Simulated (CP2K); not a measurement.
# PM3 run of Si2H4ClF (SMILES F[SiH]([SiH3])Cl)

Aim: the energy change on altering one bond length of Si2H4ClF at PM3, from 2 runs. 

The results are computed with CP2K 2026.2.

3 further runs of the same task are left out: 3 set aside as unsound or not needed.

## 1. The system as given

The species is Si2H4ClF (8 atoms), meant as a singlet with charge 0. SMILES: `F[SiH]([SiH3])Cl`. Geometry: relaxed at PBE0-D4/def2-TZVP.

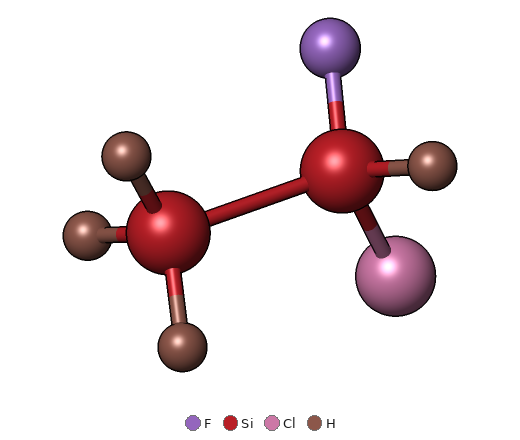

The structure, seen from a chosen angle (fluorine purple, silicon red, chlorine pink, hydrogen brown).

## 2. A single-point energy at PM3

File job.inp:

```
&GLOBAL
    PROJECT job
    RUN_TYPE ENERGY
    PRINT_LEVEL MEDIUM
&END
&FORCE_EVAL
    METHOD Quickstep
    &DFT
        CHARGE 0
        MULTIPLICITY 1
        &QS
            METHOD PM3
            EPS_DEFAULT 1.0E-10
            &SE
                &COULOMB
                    CUTOFF [angstrom] 50
                    RC_RANGE [angstrom] 0
                &END
                &EXCHANGE
                    CUTOFF [angstrom] 50
                    RC_RANGE [angstrom] 0
                &END
            &END
        &END
        &POISSON
            PERIODIC NONE
            POISSON_SOLVER ANALYTIC
        &END
        &SCF
            SCF_GUESS ATOMIC
            EPS_SCF 1.0E-06
            MAX_SCF 30
            &OT ON
                MINIMIZER DIIS
                PRECONDITIONER FULL_SINGLE_INVERSE
            &END
            &OUTER_SCF
                EPS_SCF 1.0E-06
                MAX_SCF 8
            &END
        &END
        &PRINT
            &MOMENTS
                PERIODIC F
                REFERENCE COM
                MAX_MOMENT 1
            &END
            &MO_CUBES
                NLUMO 3
                NHOMO -1
                WRITE_CUBE F
            &END
            &HIRSHFELD OFF
            &END
        &END
    &END
    # structure
    &SUBSYS
        &CELL
            ABC [angstrom] 12.9 13.5 13.9
            PERIODIC NONE
        &END
        &COORD
            F     -1.329000     1.796800     0.161200
            Si    -0.382900     0.812800    -0.667700
            Si     0.539000    -0.793000     0.761300
            Cl    -1.534100    -0.130100    -2.075900
            H      0.596600     1.655400    -1.392300
            H      1.355700    -0.131100     1.812300
            H      1.403500    -1.693800    -0.044400
            H     -0.556600    -1.574100     1.389600
        &END
        &TOPOLOGY
            &CENTER_COORDINATES
            &END
        &END
    &END
&END
```

The run is started by

```
$ OMP_NUM_THREADS=1 cp2k.psmp -i job.inp -o job.out
```

Log:

```text
CP2K| version string:                                       CP2K version 2026.2
[...]
 GLOBAL| Method name                                                        CP2K
[...]
 GLOBAL| Run type                                                         ENERGY
[...]
                             - Atoms:                                          8
[...]
                             - Spherical basis functions:                     20
[...]
 Number of electrons:                                                         26
[...]
     1 OT DIIS     0.80E-01    0.0     0.45227478       -30.8590008043 -3.09E+01
[...]
    18 OT DIIS     0.80E-01    0.0     0.00000091       -35.5009586046 -7.39E-11
  *** SCF run converged in    18 steps ***
  Core-core repulsion energy [eV]:                           1202.36535166826411
  Core Hamiltonian energy [eV]:                             -1541.30908578745266
  Two-electron integral energy [eV]:                        -1254.17295549302662
  Electronic energy [eV]:                                   -2168.39556353396574
  Total energy [eV]:                                         -966.03021186570197
  Atomic reference energy [eV]:                               961.09599743898764
  Heat of formation [kcal/mol]:                              -113.78569681531056
[...]
 SE_DIPOLE| Moment [Debye]         -1.91408849      -0.25859326      -1.14543652
 SE_DIPOLE| Derivative [a.u.]       0.00000000       0.00000000       0.00000000
 *** WARNING in qs_scf_post_se.F:140 :: Printing of MO cube files not ***
 *** implemented for Semi-Empirical method.                           ***
 ENERGY| Total FORCE_EVAL ( QS ) energy [hartree]            -35.500958604607945
[...]
```

Run time: 0.46 s. Hardware: 1 thread of Arm Neoverse V2, shared host.

## 3. The distorted shape, same level

File molecule.inp:

```
&GLOBAL
  PROJECT molecule
  RUN_TYPE ENERGY
  PRINT_LEVEL MEDIUM
&END GLOBAL
&FORCE_EVAL
  METHOD QUICKSTEP
  &DFT
    &QS
      METHOD PM3
      EPS_DEFAULT 1.0E-10
      &SE
        &COULOMB
          CUTOFF [angstrom] 50
          RC_RANGE [angstrom] 0
        &END COULOMB
        &EXCHANGE
          CUTOFF [angstrom] 50
          RC_RANGE [angstrom] 0
        &END EXCHANGE
      &END SE
    &END QS
    &POISSON
      PERIODIC NONE
      POISSON_SOLVER ANALYTIC
    &END POISSON
    &SCF
      SCF_GUESS ATOMIC
      EPS_SCF 1.0E-06
      MAX_SCF 30
      &OT
        MINIMIZER DIIS
        PRECONDITIONER FULL_SINGLE_INVERSE
      &END OT
      &OUTER_SCF
        EPS_SCF 1.0E-06
        MAX_SCF 8
      &END OUTER_SCF
    &END SCF
    &PRINT
      &MOMENTS
        PERIODIC F
        REFERENCE COM
        MAX_MOMENT 1
      &END MOMENTS
      &MO_CUBES
        NLUMO 3
        NHOMO -1
        WRITE_CUBE F
      &END MO_CUBES
      &HIRSHFELD OFF
      &END HIRSHFELD
    &END PRINT
  &END DFT
  &SUBSYS
    &CELL
      ABC 12.9 13.5 13.9
      PERIODIC NONE
    &END CELL
    &COORD
      F     -1.475946     1.670392     0.269905
      Si    -0.529846     0.686392    -0.558995
      Si     0.392054    -0.919408     0.870005
      Cl    -1.681046    -0.256508    -1.967195
      H      0.596600     1.655400    -1.392300
      H      1.208754    -0.257508     1.921005
      H      1.256554    -1.820208     0.064305
      H     -0.703546    -1.700508     1.498305
    &END COORD
    &TOPOLOGY
      &CENTER_COORDINATES
      &END CENTER_COORDINATES
    &END TOPOLOGY
  &END SUBSYS
&END FORCE_EVAL
```

The run is started by

```
$ OMP_NUM_THREADS=1 cp2k.psmp molecule.inp > molecule.out
```

Log:

```text
CP2K| version string:                                       CP2K version 2026.2
[...]
 GLOBAL| Method name                                                        CP2K
[...]
 GLOBAL| Run type                                                         ENERGY
[...]
                             - Atoms:                                          8
[...]
                             - Spherical basis functions:                     20
[...]
 Number of electrons:                                                         26
[...]
     1 OT DIIS     0.80E-01    0.0     0.45290777       -30.8598064393 -3.09E+01
[...]
    19 OT DIIS     0.80E-01    0.0     0.00000064       -35.4909576893 -1.11E-10
  *** SCF run converged in    19 steps ***
  Core-core repulsion energy [eV]:                           1195.69686316464526
  Core Hamiltonian energy [eV]:                             -1541.17568840158174
  Two-electron integral energy [eV]:                        -1240.55849576752553
  Electronic energy [eV]:                                   -2161.45493628534450
  Total energy [eV]:                                         -965.75807312069935
  Atomic reference energy [eV]:                               961.09599743898764
  Heat of formation [kcal/mol]:                              -107.51002777204420
[...]
 SE_DIPOLE| Moment [Debye]         -1.87172666      -0.23799103      -1.16999579
 SE_DIPOLE| Derivative [a.u.]       0.00000000       0.00000000       0.00000000
 *** WARNING in qs_scf_post_se.F:140 :: Printing of MO cube files not ***
 *** implemented for Semi-Empirical method.                           ***
 ENERGY| Total FORCE_EVAL ( QS ) energy [hartree]            -35.490957689313184
[...]
```

Run time: 0.46 s. Hardware: 1 thread of Arm Neoverse V2, shared host.

## 4. Outcome

Level: PM3.

```
                                                          quantity            value
                                         first shape: total energy     -35.50096 Eh
                                        first shape: dipole moment           2.25 D
                                    first shape: heat of formation  -113.8 kcal/mol
                                     distorted shape: total energy     -35.49096 Eh
                                    distorted shape: dipole moment           2.22 D
                                distorted shape: heat of formation  -107.5 kcal/mol
energy change with the Si2–H5 bond stretched from 1.481 to 1.704 Å         0.272 eV
```

In words: With the Si2–H5 bond stretched from 1.481 to 1.704 Å the energy rises by 0.27 eV (26.3 kJ/mol). The first shape isn't relaxed at this level, so the change isn't measured from a minimum.
